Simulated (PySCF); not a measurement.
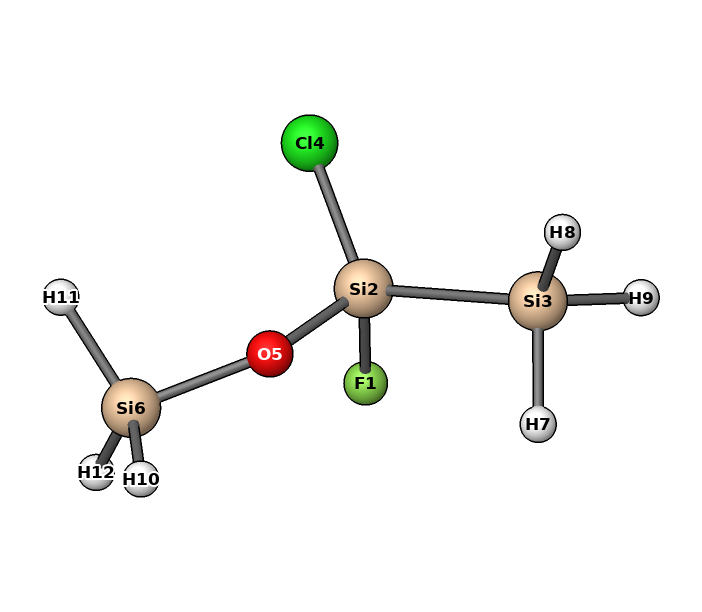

The questions are on isotropic NMR shieldings of the Si atoms. Geometry: a distorted geometry made from a computed GFN2-xTB structure, not a minimum. Properties computed with GIAO PBE0/pcSseg-1 NMR shielding, non-relativistic, gas phase (PySCF 2.14.0).

List the isotropic NMR shieldings of the Si atoms.

| atom | σ (ppm) |
| --- | --- |
| Si2 | 360.0 |
| Si3 | 466.6 |
| Si6 | 382.5 |

Run time: the PBE0/pcSseg-1 NMR shielding run behind this (12 atoms in its input) needed 26 s on one thread (processor not recorded).
